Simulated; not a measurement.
**AgF: levels of theory**

Aim: for AgF, compare levels of theory; the runs are relaxing the atoms and harmonic vibrations.

Computed with an electronic-structure code (DFT PBE, Gaussian basis def2-SVP, and further levels as typed in the inputs, unless a step's input says otherwise).

## Step 1: The starting structure

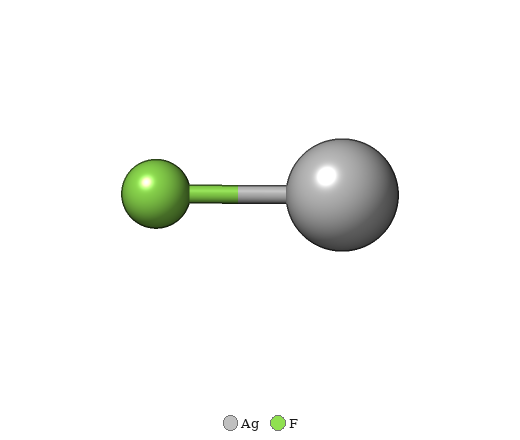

Start, viewed from a chosen angle; silver light grey, fluorine green.

Coordinates:

```xyz
2

Ag    0.0000    0.0000    0.0000
F     0.0000    0.0000    1.9600
```

## Step 2: Relaxing the atoms: AgF

input.yaml

```yaml
relax:
  f_tol: 0.001
  max_steps: 200
crystal:
  periodic: [false, false, false]
  atoms:
    - { symbol: Ag, position_ang: [0.0, 0.0, 0.0] }
    - { symbol: F, position_ang: [0.0, 0.0, 1.96] }
basis:
  gaussian: { orbitals: def2-SVP }
hamiltonian:
  xc: pbe
```

On the command line:

```sh
> dft run input.yaml --threads 8 --pin off --max-ram 12288MiB --backend cpu --events-out ev --progress --plain --runs-dir out
```

Log (excerpt; [...] marks lines left out):

```text
Warning: RAYON_NUM_THREADS=8 ignored (pool sized by the plan → 8); use --threads N
[...]
Functional definition: PBE
[...]
430 factors; their error is unknown
[...]
mean field -6710.75831170 eV, -246.6158192396 hartree, gradient 7.6e-6 eV, S^2 0.000000; 0 other end points of the search recorded, 0 dependent functions left out
[...]
reference -6710.75835055 eV, -246.6158206672 hartree; 14, 14 occupied and 31, 31 virtual orbitals, 430 factors
relax step   1: F+E_penalty+E_count = -6710.75831170 eV  Δ(F+E_penalty+E_count) = +0.000e0 eV  max|allowed force component| = 3.192e-1 eV/Å  Δτ_max = 0.0000 Å  (27 SCF iters, accepted)
[...]
relax step   3: F+E_penalty+E_count = -6710.76134041 eV  Δ(F+E_penalty+E_count) = -2.818e-4 eV  max|allowed force component| = 1.948e-3 eV/Å  Δτ_max = 0.0029 Å  (25 SCF iters, accepted)
[...]
relax step   4: F+E_penalty+E_count = -6710.76134053 eV  Δ(F+E_penalty+E_count) = -1.205e-7 eV  max|allowed force component| = 7.339e-6 eV/Å  Δτ_max = 0.0001 Å  (16 SCF iters, accepted)
430 factors; their error is unknown
mean field -6710.76134053 eV, -246.6159305470 hartree, gradient 2.4e-5 eV, S^2 0.000000; 1 other end points of the search recorded, 0 dependent functions left out
[...]
reference -6710.76137935 eV, -246.6159319737 hartree; 14, 14 occupied and 31, 31 virtual orbitals, 430 factors
Total energy: -6710.76137935 eV, -246.6159319737 hartree
Atom 0 at    -0.000000     0.000000    -0.009642 Å, force    -0.000000    -0.000000    -0.000007 eV/Å
Atom 1 at     0.000000    -0.000000     1.969642 Å, force     0.000000     0.000000     0.000007 eV/Å
Dipole moment:    -0.000000    -0.000000    -0.946308 e Å
```

Wall time 0.96 s (8 threads of Intel Xeon Platinum 8375C at 2.90GHz (Ice Lake), shared host); peak memory 0.1 GiB.

Step by step:

| step | E - E(step 1) (eV) | largest force component (eV/Å) |
| --- | --- | --- |
| 1 | 0.0000 | 0.3192 |
| 2 | -0.0027 | 0.0952 |
| 3 | -0.0030 | 0.0019 |
| 4 | -0.0030 | 0.0000 |

Step 1 is the start.

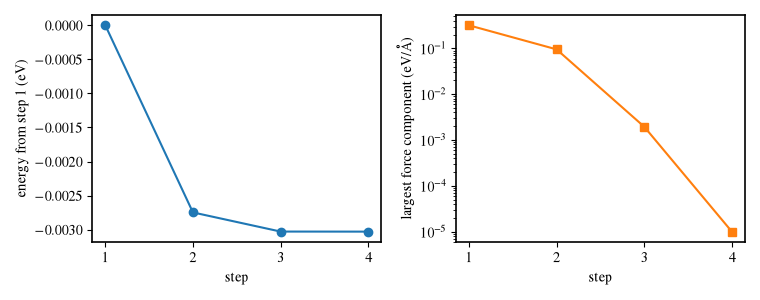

Energy and largest force along the relaxation.

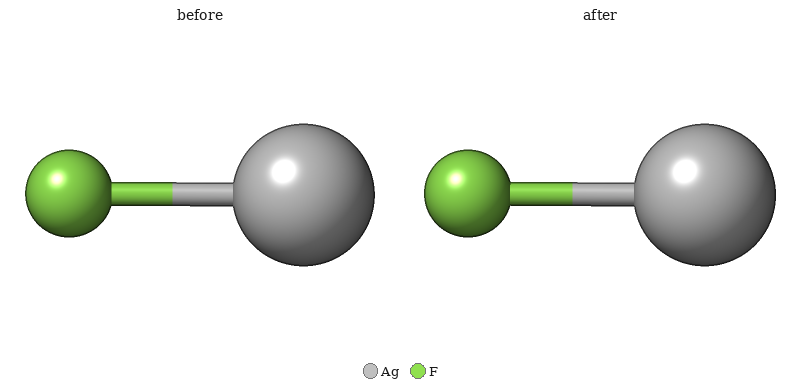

The structure before (left) and after (right) the relaxation, drawn at the same scale. The change is too small to see at this scale.

Before: Bond lengths: Ag1–F2 1.960 Å.

After: Bond lengths: Ag1–F2 1.979 Å.

## Step 3: Harmonic vibrations

It takes the final geometry of step 2.

input.yaml

```yaml
crystal:
  periodic: [false, false, false]
  atoms:
    - { symbol: Ag, position_ang: [0.0, 0.0, -0.0096424] }
    - { symbol: F, position_ang: [0.0, 0.0, 1.9696424] }
basis:
  gaussian: { orbitals: def2-SVP }
hamiltonian:
  xc: pbe
phonons: {}
```

On the command line:

```sh
> dft run input.yaml --threads 8 --pin off --max-ram 12288MiB --backend cpu --events-out ev --progress --plain --runs-dir out
```

Log (excerpt; [...] marks lines left out):

```text
Warning: RAYON_NUM_THREADS=8 ignored (pool sized by the plan → 8); use --threads N
[...]
[... 1 set-up line as earlier in the session ...]
[...]
430 factors; their error is unknown
[...]
mean field -6710.76134053 eV, -246.6159305470 hartree, gradient 5.4e-6 eV, S^2 0.000000; 0 other end points of the search recorded, 0 dependent functions left out
[...]
reference -6710.76137935 eV, -246.6159319737 hartree; 14, 14 occupied and 31, 31 virtual orbitals, 430 factors
[...]
430 factors; their error is unknown
[...]
reference -6710.76132985 eV, -246.6159301545 hartree; 14, 14 occupied and 31, 31 virtual orbitals, 430 factors
Total energy: -6710.76137935 eV, -246.6159319737 hartree
Atom 0 at     0.000000     0.000000    -0.009642 Å, force    -0.000000    -0.000000    -0.000007 eV/Å
Atom 1 at     0.000000     0.000000     1.969642 Å, force     0.000000     0.000000     0.000007 eV/Å
Dipole moment:    -0.000000    -0.000000    -0.946309 e Å
Vibrations: 515.27 cm⁻¹, zero-point energy 0.031943 eV
```

It took 1.8 s on 8 threads of Intel Xeon Platinum 8375C at 2.90GHz (Ice Lake), shared host; peak memory 0.1 GiB.

Harmonic frequencies from the force constants, with rigid motions projected out (i: imaginary):

| mode | cm⁻¹ |
| --- | --- |
| 1 | 516 |

## Step 4: Relaxing the atoms: Hartree-Fock, Gaussian basis def2-TZVPP

input.yaml

```yaml
relax:
  f_tol: 0.001
  max_steps: 200
crystal:
  periodic: [false, false, false]
  atoms:
    - { symbol: Ag, position_ang: [0.0, 0.0, 0.0] }
    - { symbol: F, position_ang: [0.0, 0.0, 1.96] }
basis:
  gaussian: { orbitals: def2-TZVPP }
hamiltonian:
  xc: hf
```

On the command line:

```sh
> dft run input.yaml --threads 8 --pin off --max-ram 12288MiB --backend cpu --events-out ev --progress --plain --runs-dir out
```

Log (excerpt; [...] marks lines left out):

```text
Warning: RAYON_NUM_THREADS=8 ignored (pool sized by the plan → 8); use --threads N
[...]
Functional definition: HF
[...]
686 factors; their error is unknown
[...]
mean field -6682.83444068 eV, -245.5896359073 hartree, gradient 2.1e-5 eV, S^2 0.000000; 0 other end points of the search recorded, 0 dependent functions left out
[...]
reference -6682.83444068 eV, -245.5896359073 hartree; 14, 14 occupied and 73, 73 virtual orbitals, 686 factors
[...]
reference -6682.86898823 eV, -245.5909055061 hartree; 14, 14 occupied and 73, 73 virtual orbitals, 686 factors
Total energy: -6682.86898823 eV, -245.5909055061 hartree
Atom 0 at    -0.000000    -0.000000    -0.032820 Å, force     0.000000     0.000000    -0.000184 eV/Å
Atom 1 at     0.000000     0.000000     1.992820 Å, force    -0.000000    -0.000000     0.000184 eV/Å
Dipole moment:     0.000000    -0.000000    -1.493699 e Å
```

Wall time 1.2 s (8 threads of Intel Xeon Platinum 8375C at 2.90GHz (Ice Lake), shared host); peak memory 0.14 GiB.

Step by step:

```
step  energy from step 1 (eV)  largest force component (eV/Å)
   1                   0.0000                          1.1119
   2                  -0.0318                          0.2889
   3                  -0.0345                          0.0176
   4                  -0.0345                          0.0002
```

Step 1 is the start.

Before: Bond lengths: Ag1–F2 1.960 Å.

After: Bond lengths: Ag1–F2 2.026 Å.

## Step 5: Harmonic vibrations

It takes the final geometry of step 4.

input.yaml

```yaml
crystal:
  periodic: [false, false, false]
  atoms:
    - { symbol: Ag, position_ang: [0.0, 0.0, -0.03281978] }
    - { symbol: F, position_ang: [0.0, 0.0, 1.99281978] }
basis:
  gaussian: { orbitals: def2-TZVPP }
hamiltonian:
  xc: hf
phonons: {}
```

On the command line:

```sh
> dft run input.yaml --threads 8 --pin off --max-ram 12288MiB --backend cpu --events-out ev --progress --plain --runs-dir out
```

Log (excerpt; [...] marks lines left out):

```text
Warning: RAYON_NUM_THREADS=8 ignored (pool sized by the plan → 8); use --threads N
[...]
[... 1 set-up line as earlier in the session ...]
[...]
686 factors; their error is unknown
[...]
mean field -6682.86898823 eV, -245.5909055061 hartree, gradient 1.9e-5 eV, S^2 0.000000; 0 other end points of the search recorded, 0 dependent functions left out
[...]
reference -6682.86898823 eV, -245.5909055061 hartree; 14, 14 occupied and 73, 73 virtual orbitals, 686 factors
[...]
686 factors; their error is unknown
[...]
reference -6682.86894276 eV, -245.5909038351 hartree; 14, 14 occupied and 73, 73 virtual orbitals, 686 factors
Total energy: -6682.86898823 eV, -245.5909055061 hartree
Atom 0 at     0.000000     0.000000    -0.032820 Å, force    -0.000000     0.000000    -0.000184 eV/Å
Atom 1 at     0.000000     0.000000     1.992820 Å, force     0.000000    -0.000000     0.000184 eV/Å
Dipole moment:     0.000000    -0.000000    -1.493699 e Å
Vibrations: 491.39 cm⁻¹, zero-point energy 0.030462 eV
```

It took 2.3 s on 8 threads of Intel Xeon Platinum 8375C at 2.90GHz (Ice Lake), shared host; peak memory 0.14 GiB.

Harmonic frequencies from the force constants, with rigid motions projected out (i: imaginary):

| mode | cm⁻¹ |
| --- | --- |
| 1 | 492 |

## Step 6: Relaxing the atoms: PBE, Gaussian basis def2-TZVPP

input.yaml

```yaml
relax:
  f_tol: 0.001
  max_steps: 200
crystal:
  periodic: [false, false, false]
  atoms:
    - { symbol: Ag, position_ang: [0.0, 0.0, 0.0] }
    - { symbol: F, position_ang: [0.0, 0.0, 1.96] }
basis:
  gaussian: { orbitals: def2-TZVPP }
hamiltonian:
  xc: pbe
```

On the command line:

```sh
> dft run input.yaml --threads 8 --pin off --max-ram 12288MiB --backend cpu --events-out ev --progress --plain --runs-dir out
```

Log (excerpt; [...] marks lines left out):

```text
Warning: RAYON_NUM_THREADS=8 ignored (pool sized by the plan → 8); use --threads N
[...]
[... 1 set-up line as earlier in the session ...]
[...]
500 factors; their error is unknown
[...]
mean field -6715.33655441 eV, -246.7840665561 hartree, gradient 7.6e-5 eV, S^2 0.000000; 0 other end points of the search recorded, 0 dependent functions left out
[...]
reference -6715.33659763 eV, -246.7840681443 hartree; 14, 14 occupied and 73, 73 virtual orbitals, 500 factors
[...]
reference -6715.34197601 eV, -246.7842657963 hartree; 14, 14 occupied and 73, 73 virtual orbitals, 500 factors
Total energy: -6715.34197601 eV, -246.7842657963 hartree
Atom 0 at     0.000000    -0.000000    -0.013504 Å, force     0.000000    -0.000000    -0.000030 eV/Å
Atom 1 at    -0.000000     0.000000     1.973504 Å, force    -0.000000     0.000000     0.000030 eV/Å
Dipole moment:     0.000000     0.000000    -1.048841 e Å
```

It took 1.4 s on 8 threads of Intel Xeon Platinum 8375C at 2.90GHz (Ice Lake), shared host; peak memory 0.14 GiB.

Step by step:

| step | energy from step 1 (eV) | largest force component (eV/Å) |
| --- | --- | --- |
| 1 | 0.0000 | 0.4077 |
| 2 | -0.0047 | 0.1440 |
| 3 | -0.0054 | 0.0049 |
| 4 | -0.0054 | 0.0000 |

Step 1 is the start.

Before: Bond lengths: Ag1–F2 1.960 Å.

After: Bond lengths: Ag1–F2 1.987 Å.

## Step 7: Harmonic vibrations

It takes the final geometry of step 6.

input.yaml

```yaml
crystal:
  periodic: [false, false, false]
  atoms:
    - { symbol: Ag, position_ang: [0.0, 0.0, -0.01350424] }
    - { symbol: F, position_ang: [0.0, 0.0, 1.97350424] }
basis:
  gaussian: { orbitals: def2-TZVPP }
hamiltonian:
  xc: pbe
phonons: {}
```

On the command line:

```sh
> dft run input.yaml --threads 8 --pin off --max-ram 12288MiB --backend cpu --events-out ev --progress --plain --runs-dir out
```

Log (excerpt; [...] marks lines left out):

```text
Warning: RAYON_NUM_THREADS=8 ignored (pool sized by the plan → 8); use --threads N
[...]
[... 1 set-up line as earlier in the session ...]
[...]
500 factors; their error is unknown
[...]
mean field -6715.34193289 eV, -246.7842642114 hartree, gradient 4.5e-5 eV, S^2 0.000000; 0 other end points of the search recorded, 0 dependent functions left out
[...]
reference -6715.34197601 eV, -246.7842657963 hartree; 14, 14 occupied and 73, 73 virtual orbitals, 500 factors
[...]
500 factors; their error is unknown
[...]
reference -6715.34193181 eV, -246.7842641717 hartree; 14, 14 occupied and 73, 73 virtual orbitals, 500 factors
Total energy: -6715.34197601 eV, -246.7842657963 hartree
Atom 0 at     0.000000     0.000000    -0.013504 Å, force     0.000000    -0.000000    -0.000031 eV/Å
Atom 1 at     0.000000     0.000000     1.973504 Å, force    -0.000000     0.000000     0.000031 eV/Å
Dipole moment:     0.000000    -0.000000    -1.048840 e Å
Vibrations: 486.57 cm⁻¹, zero-point energy 0.030164 eV
```

It took 2.9 s on 8 threads of Intel Xeon Platinum 8375C at 2.90GHz (Ice Lake), shared host; peak memory 0.14 GiB.

Harmonic frequencies from the force constants, with rigid motions projected out (i: imaginary):

| mode | cm⁻¹ |
| --- | --- |
| 1 | 487 |

## Step 8: Relaxing the atoms: r2SCAN, Gaussian basis def2-TZVPP

input.yaml

```yaml
relax:
  f_tol: 0.001
  max_steps: 200
crystal:
  periodic: [false, false, false]
  atoms:
    - { symbol: Ag, position_ang: [0.0, 0.0, 0.0] }
    - { symbol: F, position_ang: [0.0, 0.0, 1.96] }
basis:
  gaussian: { orbitals: def2-TZVPP }
hamiltonian:
  xc: r2scan
```

On the command line:

```sh
> dft run input.yaml --threads 8 --pin off --max-ram 12288MiB --backend cpu --events-out ev --progress --plain --runs-dir out
```

Log (excerpt; [...] marks lines left out):

```text
Warning: RAYON_NUM_THREADS=8 ignored (pool sized by the plan → 8); use --threads N
[...]
Functional definition: r2SCAN
[...]
500 factors; their error is unknown
[...]
mean field -6717.67111523 eV, -246.8698600837 hartree, gradient 4.7e-6 eV, S^2 0.000000; 0 other end points of the search recorded, 0 dependent functions left out
[...]
reference -6717.67113138 eV, -246.8698606773 hartree; 14, 14 occupied and 73, 73 virtual orbitals, 500 factors
[...]
reference -6717.67195646 eV, -246.8698909984 hartree; 14, 14 occupied and 73, 73 virtual orbitals, 500 factors
Total energy: -6717.67195646 eV, -246.8698909984 hartree
Atom 0 at     0.000000     0.000000    -0.005103 Å, force    -0.000000     0.000000    -0.000697 eV/Å
Atom 1 at    -0.000000    -0.000000     1.965103 Å, force     0.000000    -0.000000     0.000697 eV/Å
Dipole moment:     0.000000     0.000000    -1.113378 e Å
```

Wall time 1.8 s (8 threads of Intel Xeon Platinum 8375C at 2.90GHz (Ice Lake), shared host); peak memory 0.16 GiB.

Relaxation path:

```csv
step,energy from step 1 (eV),largest force component (eV/Å)
1,0.0000,0.1624
2,-0.0007,0.0539
3,-0.0008,0.0007
```

Step 1 is the start.

Before: Bond lengths: Ag1–F2 1.960 Å.

After: Bond lengths: Ag1–F2 1.970 Å.

## Step 9: Harmonic vibrations

It takes the final geometry of step 8.

input.yaml

```yaml
crystal:
  periodic: [false, false, false]
  atoms:
    - { symbol: Ag, position_ang: [0.0, 0.0, -0.00510346] }
    - { symbol: F, position_ang: [0.0, 0.0, 1.96510346] }
basis:
  gaussian: { orbitals: def2-TZVPP }
hamiltonian:
  xc: r2scan
phonons: {}
```

On the command line:

```sh
> dft run input.yaml --threads 8 --pin off --max-ram 12288MiB --backend cpu --events-out ev --progress --plain --runs-dir out
```

Log (excerpt; [...] marks lines left out):

```text
Warning: RAYON_NUM_THREADS=8 ignored (pool sized by the plan → 8); use --threads N
[...]
[... 1 set-up line as earlier in the session ...]
[...]
500 factors; their error is unknown
[...]
mean field -6717.67194032 eV, -246.8698904050 hartree, gradient 4.8e-6 eV, S^2 0.000000; 0 other end points of the search recorded, 0 dependent functions left out
[...]
reference -6717.67195646 eV, -246.8698909984 hartree; 14, 14 occupied and 73, 73 virtual orbitals, 500 factors
[...]
reference -6717.67190631 eV, -246.8698891552 hartree; 14, 14 occupied and 73, 73 virtual orbitals, 500 factors
Total energy: -6717.67195646 eV, -246.8698909984 hartree
Atom 0 at     0.000000     0.000000    -0.005103 Å, force    -0.000000     0.000000    -0.000697 eV/Å
Atom 1 at     0.000000     0.000000     1.965103 Å, force     0.000000    -0.000000     0.000697 eV/Å
Dipole moment:    -0.000000     0.000000    -1.113378 e Å
Vibrations: 509.58 cm⁻¹, zero-point energy 0.031590 eV
```

Wall time 3.9 s (8 threads of Intel Xeon Platinum 8375C at 2.90GHz (Ice Lake), shared host); peak memory 0.16 GiB.

Harmonic frequencies from the force constants, with rigid motions projected out (i: imaginary):

| mode | cm⁻¹ |
| --- | --- |
| 1 | 510 |

## Step 10: Relaxing the atoms: B3LYP, Gaussian basis def2-TZVPP

input.yaml

```yaml
relax:
  f_tol: 0.001
  max_steps: 200
crystal:
  periodic: [false, false, false]
  atoms:
    - { symbol: Ag, position_ang: [0.0, 0.0, 0.0] }
    - { symbol: F, position_ang: [0.0, 0.0, 1.96] }
basis:
  gaussian: { orbitals: def2-TZVPP }
hamiltonian:
  xc: { name: B3LYP }
```

On the command line:

```sh
> dft run input.yaml --threads 8 --pin off --max-ram 12288MiB --backend cpu --events-out ev --progress --plain --runs-dir out
```

Log (excerpt; [...] marks lines left out):

```text
Warning: RAYON_NUM_THREADS=8 ignored (pool sized by the plan → 8); use --threads N
[...]
Functional definition: B3LYP
[...]
518 factors; their error is unknown
[...]
mean field -6718.99648806 eV, -246.9185666368 hartree, gradient 9.4e-6 eV, S^2 0.000000; 0 other end points of the search recorded, 0 dependent functions left out
[...]
reference -6718.99668785 eV, -246.9185739791 hartree; 14, 14 occupied and 73, 73 virtual orbitals, 518 factors
[...]
reference -6719.00439091 eV, -246.9188570612 hartree; 14, 14 occupied and 73, 73 virtual orbitals, 518 factors
Total energy: -6719.00439091 eV, -246.9188570612 hartree
Atom 0 at    -0.000000    -0.000000    -0.015800 Å, force     0.000000    -0.000000    -0.000035 eV/Å
Atom 1 at     0.000000     0.000000     1.975800 Å, force    -0.000000     0.000000     0.000035 eV/Å
Dipole moment:    -0.000000     0.000000    -1.161684 e Å
```

Run time: 1.5 s. Hardware: 8 threads of Intel Xeon Platinum 8375C at 2.90GHz (Ice Lake), shared host; peak memory 0.15 GiB.

Step by step:

```
step  E - E(step 1) (eV)  largest force component (eV/Å)
   1              0.0000                          0.5008
   2             -0.0069                          0.1604
   3             -0.0077                          0.0057
   4             -0.0077                          0.0000
```

Step 1 is the start.

Before: Bond lengths: Ag1–F2 1.960 Å.

After: Bond lengths: Ag1–F2 1.992 Å.

## Step 11: Harmonic vibrations

It takes the final geometry of step 10.

input.yaml

```yaml
crystal:
  periodic: [false, false, false]
  atoms:
    - { symbol: Ag, position_ang: [0.0, 0.0, -0.01579989] }
    - { symbol: F, position_ang: [0.0, 0.0, 1.97579989] }
basis:
  gaussian: { orbitals: def2-TZVPP }
hamiltonian:
  xc: { name: B3LYP }
phonons: {}
```

On the command line:

```sh
> dft run input.yaml --threads 8 --pin off --max-ram 12288MiB --backend cpu --events-out ev --progress --plain --runs-dir out
```

Log (excerpt; [...] marks lines left out):

```text
Warning: RAYON_NUM_THREADS=8 ignored (pool sized by the plan → 8); use --threads N
[...]
[... 1 set-up line as earlier in the session ...]
[...]
518 factors; their error is unknown
[...]
mean field -6719.00419114 eV, -246.9188497199 hartree, gradient 8.4e-6 eV, S^2 0.000000; 0 other end points of the search recorded, 0 dependent functions left out
[...]
reference -6719.00439091 eV, -246.9188570612 hartree; 14, 14 occupied and 73, 73 virtual orbitals, 518 factors
[...]
reference -6719.00434497 eV, -246.9188553728 hartree; 14, 14 occupied and 73, 73 virtual orbitals, 518 factors
Total energy: -6719.00439091 eV, -246.9188570612 hartree
Atom 0 at     0.000000     0.000000    -0.015800 Å, force     0.000000    -0.000000    -0.000035 eV/Å
Atom 1 at     0.000000     0.000000     1.975800 Å, force    -0.000000     0.000000     0.000035 eV/Å
Dipole moment:    -0.000000     0.000000    -1.161684 e Å
Vibrations: 496.00 cm⁻¹, zero-point energy 0.030748 eV
```

It took 3.2 s on 8 threads of Intel Xeon Platinum 8375C at 2.90GHz (Ice Lake), shared host; peak memory 0.15 GiB.

Harmonic frequencies from the force constants, with rigid motions projected out (i: imaginary):

| mode | cm⁻¹ |
| --- | --- |
| 1 | 496 |

## Step 12: Relaxing the atoms: PBE0, Gaussian basis def2-TZVPP

input.yaml

```yaml
relax:
  f_tol: 0.001
  max_steps: 200
crystal:
  periodic: [false, false, false]
  atoms:
    - { symbol: Ag, position_ang: [0.0, 0.0, 0.0] }
    - { symbol: F, position_ang: [0.0, 0.0, 1.96] }
basis:
  gaussian: { orbitals: def2-TZVPP }
hamiltonian:
  xc: pbe0
```

On the command line:

```sh
> dft run input.yaml --threads 8 --pin off --max-ram 12288MiB --backend cpu --events-out ev --progress --plain --runs-dir out
```

Log (excerpt; [...] marks lines left out):

```text
Warning: RAYON_NUM_THREADS=8 ignored (pool sized by the plan → 8); use --threads N
[...]
Functional definition: PBE0
[...]
542 factors; their error is unknown
[...]
mean field -6714.70326138 eV, -246.7607934664 hartree, gradient 7.3e-5 eV, S^2 0.000000; 0 other end points of the search recorded, 0 dependent functions left out
[...]
reference -6714.70329564 eV, -246.7607947253 hartree; 14, 14 occupied and 73, 73 virtual orbitals, 542 factors
[...]
reference -6714.70679361 eV, -246.7609232736 hartree; 14, 14 occupied and 73, 73 virtual orbitals, 542 factors
Total energy: -6714.70679361 eV, -246.7609232736 hartree
Atom 0 at    -0.000000    -0.000000    -0.010541 Å, force    -0.000000     0.000000    -0.000010 eV/Å
Atom 1 at     0.000000     0.000000     1.970541 Å, force     0.000000    -0.000000     0.000010 eV/Å
Dipole moment:    -0.000000     0.000000    -1.191697 e Å
```

Run time: 1.6 s. Hardware: 8 threads of Intel Xeon Platinum 8375C at 2.90GHz (Ice Lake), shared host; peak memory 0.15 GiB.

Step by step:

| step | energy from step 1 (eV) | largest force component (eV/Å) |
| --- | --- | --- |
| 1 | 0.0000 | 0.3379 |
| 2 | -0.0031 | 0.1077 |
| 3 | -0.0035 | 0.0026 |
| 4 | -0.0035 | 0.0000 |

Step 1 is the start.

Before: Bond lengths: Ag1–F2 1.960 Å.

After: Bond lengths: Ag1–F2 1.981 Å.

[end of part 1 of 2]
